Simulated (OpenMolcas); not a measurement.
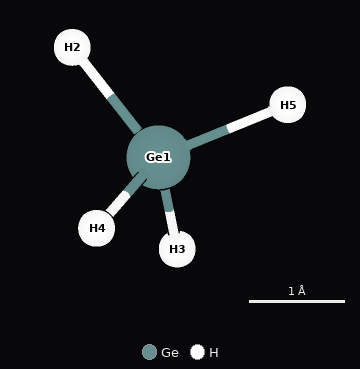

Figure 1. The input geometry (ball-and-stick view, seen at a tilt; atoms are numbered from 1 in the order of the input). Sticks mark near contacts. Bond lengths as drawn: Ge–H 1.53 Å.

**Excited-state calculation, with input and output: GeH4 (part 1 of 2)**

GeH4, SMILES [GeH4], computed with RASSCF/ANO-RCC-VDZP, DKH2 (OpenMolcas 26.06).

The geometry comes from this level: PBE0-D4/def2-TZVP.

**The input**
```
&GATEWAY
 Coord
 mol.xyz
 Basis
 ANO-RCC-VDZP
 Group
 NoSym

&SEWARD

&RASSCF
 FileOrb
 $CurrDir/step2.RasOrb
 Spin
 1
 Nactel
 6 2 0
 Inactive
 15
 Ras1
 2
 Ras2
 3
 CIRoot
 4 4 1
 OrbListing
 Nothing
 OrbAppear
 Compact
```

**File mol.xyz**
```
5

Ge     0.000100     0.000100     0.000000
H      1.148100    -0.756300     0.680600
H     -1.238800    -0.030000     0.904200
H     -0.329200    -0.669100    -1.340600
H      0.419800     1.455400    -0.244100
```

Launched with:
```bash
export MOLCAS_MEM=1860
pymolcas step9.inp > step9.log
```

**Output**
```
--- Start Module: gateway ---

                                              &GATEWAY

                       available to each process: 1.9 GB of memory, 1 thread

++    Symmetry information:
      ---------------------

                    Character Table for C1

                             E
                    a        1  x, y, xy, Rz, z, xz, Ry, yz, Rx, I
--

++    Basis set information:
      ----------------------

      Basis set label: GE.ANO-RCC...5S4P2D.

      Electronic valence basis set:
      ------------------
      Associated Effective Charge  32.000000 au
      Associated Actual Charge     32.000000 au
      Nuclear Model: Point charge

      Shell  nPrim  nBasis  Cartesian Spherical Contaminant
         s      20       5        X
         p      17       4        X
         d      11       2                 X

      Basis set label: H.ANO-RCC...2S1P.

      Electronic valence basis set:
      ------------------
      Associated Effective Charge   1.000000 au
      Associated Actual Charge      1.000000 au
      Nuclear Model: Point charge

      Shell  nPrim  nBasis  Cartesian Spherical Contaminant
         s       8       2        X
         p       4       1        X
--

++    Molecular structure info:
      -------------------------

                    ************************************************
                    **** Cartesian Coordinates / bohr, angstrom ****
                    ************************************************

     Center  Label                x              y              z                     x              y              z
        1      GE1              0.000189       0.000189       0.000000              0.000100       0.000100       0.000000
        2      H2               2.169595      -1.429200       1.286148              1.148100      -0.756300       0.680600
        3      H3              -2.340993      -0.056692       1.708690             -1.238800      -0.030000       0.904200
        4      H4              -0.622098      -1.264416      -2.533367             -0.329200      -0.669100      -1.340600
        5      H5               0.793307       2.750307      -0.461282              0.419800       1.455400      -0.244100

                    ***************************************
                    *    InterNuclear Distances / bohr    *
                    ***************************************

               1 GE1           2 H2            3 H3            4 H4            5 H5
    1 GE1      0.000000
    2 H2       2.898905        0.000000
    3 H3       2.898964        4.733679        0.000000
    4 H4       2.899037        4.733856        4.733735        0.000000
    5 H5       2.899132        4.734550        4.734117        4.734439        0.000000

                    *******************************************
                    *    InterNuclear Distances / angstrom    *
                    *******************************************

               1 GE1           2 H2            3 H3            4 H4            5 H5
    1 GE1      0.000000
    2 H2       1.534034        0.000000
    3 H3       1.534065        2.504955        0.000000
    4 H4       1.534104        2.505049        2.504985        0.000000
    5 H5       1.534155        2.505416        2.505187        2.505357        0.000000

                    **************************************
                    *    Valence Bond Angles / degree    *
                    **************************************
                          Atom centers                 Phi
                      2 H2       1 GE1      3 H3       109.46
                      2 H2       1 GE1      4 H4       109.47
                      2 H2       1 GE1      5 H5       109.49
                      3 H3       1 GE1      4 H4       109.46
                      3 H3       1 GE1      5 H5       109.47
                      4 H4       1 GE1      5 H5       109.48
--

            Nuclear Potential Energy             45.42042419 au

--- Stop Module: gateway /rc=_RC_ALL_IS_WELL_ ---

--- Start Module: seward ---

                                              &SEWARD

                       available to each process: 1.9 GB of memory, 1 thread

               SEWARD will generate:
                  Multipole Moment integrals up to order  2
                  Kinetic Energy integrals
                  Nuclear Attraction integrals (point charge)
                  One-Electron Hamiltonian integrals
                  Velocity integrals
                  Relativistic Douglas-Kroll-Hess integrals:
                    - Parametrization         : EXP
                    - DKH order of Hamiltonian: 2
                    - DKH order of Properties : 0
                         - multipole moment operators
                         - electric potential operators
                         - contact operators
                  Orbital angular momentum around (  0.0002   0.0002   0.0000 )
                  Velocity quadrupole around (  0.0002   0.0002   0.0000 )
                  Atomic mean-field integrals
                  Two-Electron Repulsion integrals

                   Integrals are discarded if absolute value <: 1.00E-14
                   Integral cutoff threshold is set to       <: 1.00E-16

            Nuclear Potential Energy             45.42042419 au

      Basis set specifications :
      Symmetry species         a
      Basis functions           47

--- Stop Module: seward /rc=_RC_ALL_IS_WELL_ ---
--- Module seward spent 1 second ---

--- Start Module: rasscf ---

                                              &RASSCF

                       available to each process: 1.9 GB of memory, 1 thread

      Header of the ONEINT file:
      --------------------------

      OrdInt status: non-squared

      Cartesian coordinates in angstrom:
      -----------------------------------------------------
      No.  Label        X            Y            Z
      -----------------------------------------------------
       1   GE1        0.00010000   0.00010000   0.00000000
       2   H2         1.14810000  -0.75630000   0.68060000
       3   H3        -1.23880000  -0.03000000   0.90420000
       4   H4        -0.32920000  -0.66910000  -1.34060000
       5   H5         0.41980000   1.45540000  -0.24410000
      -----------------------------------------------------
      Nuclear repulsion energy =   45.42042419

++    Wave function specifications:
      -----------------------------

      Number of closed shell electrons          30
      Number of electrons in active shells       6
      Max number of holes in RAS1 space          2
      Max nr of electrons in RAS3 space          0
      Number of inactive orbitals               15
      Number of active orbitals                  5
      Number of secondary orbitals              27
      Spin quantum number                      0.0
      State symmetry                             1
--

++    Orbital specifications:
      -----------------------

      Symmetry species                           1
                                                 a
      Frozen orbitals                            0
      Inactive orbitals                         15
      Active orbitals                            5
      RAS1 orbitals                              2
      RAS2 orbitals                              3
      RAS3 orbitals                              0
      Secondary orbitals                        27
      Deleted orbitals                           0
      Number of basis functions                 47
--

++    CI expansion specifications:
      ----------------------------

      Number of CSFs                            43
      Number of spin combinations               48
      Number of determinants                    87
      Number of root(s) required                 4
      Root chosen for geometry opt.              4
      CI roots used                              1     2     3     4
      weights                                0.250 0.250 0.250 0.250
      highest root included in the CI            4
      max. size of the explicit Hamiltonian     43
--

++    Optimization specifications:
      ----------------------------

      RASSCF algorithm: Conventional
      Maximum number of macro iterations       200
      Maximum number of SX iterations          100
      Threshold for RASSCF energy            1.000E-08
      Threshold for max MO rotation          1.000E-01
      Threshold for max BLB element          1.000E-04
      Level shift parameter                  5.000E-01
      Make Quasi-Newton update
--

      The MO-coefficients are taken from the file:
      step2.RasOrb
      Title: RASSCF average (pseudo-natural) orbitals

      Total molecular charge    0.00

      ************************************************************************************************************************
      *                                            Wave function control section                                             *
      ************************************************************************************************************************

                                         RASSCF iterations: Energy and convergence statistics
                                         ----------------------------------------------------

          iter iter root      energy       change     param      element    value   shift minimum  type update hh:mm:ss
 Nr of preliminary CI iterations:   1
      Total energies have been shifted. Add                -2000.00 au
        1   1    4    0   -99.07448708    0.00E+00   7.49E-04   20  30 1 -4.22E-05   0.43   0.00    SX    NO    0:00:00
        2   1    4    0   -99.07448721   -1.29E-07*  4.18E-04   18  26 1  2.08E-05   0.43   0.00    SX    NO    0:00:00
        3   1    4    0   -99.07448724   -2.95E-08*  2.45E-04   18  26 1  2.23E-05   0.43   0.00    SX    NO    0:00:00
        4   1    3    0   -99.07448725   -9.12E-09   1.49E-04   18  26 1  1.73E-05   0.43   0.00    SX    NO    0:00:00
      Convergence after  4 iterations
        5   1    3    0   -99.07448725   -3.42E-09   1.49E-04   18  26 1  1.23E-05   0.43   0.00    SX    NO    0:00:00

      ************************************************************************************************************************
                                                      Wave function printout:
                       occupation of active orbitals, and spin coupling of open shells (u,d: Spin up or down)
      ************************************************************************************************************************

      Note: transformation to natural orbitals
      has been made, which may change the order of the CSFs.

      printout of CI-coefficients larger than  0.05 for root  1
      energy=   -2099.343127
      conf/sym  11111     Coeff  Weight
             1  22200  -0.99398 0.98799
            10  22002   0.10010 0.01002

      printout of CI-coefficients larger than  0.05 for root  2
      energy=   -2098.988907
      conf/sym  11111     Coeff  Weight
             2  22ud0   0.97997 0.96035
             8  22020  -0.06370 0.00406
             9  220ud   0.17822 0.03176

      printout of CI-coefficients larger than  0.05 for root  3
      energy=   -2098.982973
      conf/sym  11111     Coeff  Weight
             4  2u2d0   0.85312 0.72782
             6  u22d0   0.50254 0.25255
            20  ud220  -0.05527 0.00306
            30  2u0d2   0.08386 0.00703

      printout of CI-coefficients larger than  0.05 for root  4
      energy=   -2098.982941
      conf/sym  11111     Coeff  Weight
             4  2u2d0   0.50254 0.25255
             6  u22d0  -0.85312 0.72781
            32  u20d2  -0.08386 0.00703

      Natural orbitals and occupation numbers for root  1
      sym 1:   1.999530   1.999531   1.977400   0.000780   0.022759

      Natural orbitals and occupation numbers for root  2
      sym 1:   1.998159   1.998164   0.917518   1.084556   0.001602

      Natural orbitals and occupation numbers for root  3
      sym 1:   1.997833   0.955430   1.978308   1.047060   0.021369

      Natural orbitals and occupation numbers for root  4
      sym 1:   0.968552   1.998920   1.978304   1.032853   0.021371

      ************************************************************************************************************************
      *                                                    Final results                                                     *
      ************************************************************************************************************************

++    Final optimization conditions:
      ------------------------------
```

Cost: the OpenMolcas run behind this (5 atoms in its input) took 3.3 s of wall time on one thread of Intel Xeon 6975P-C (Granite Rapids). The host was shared, so the time is rough.
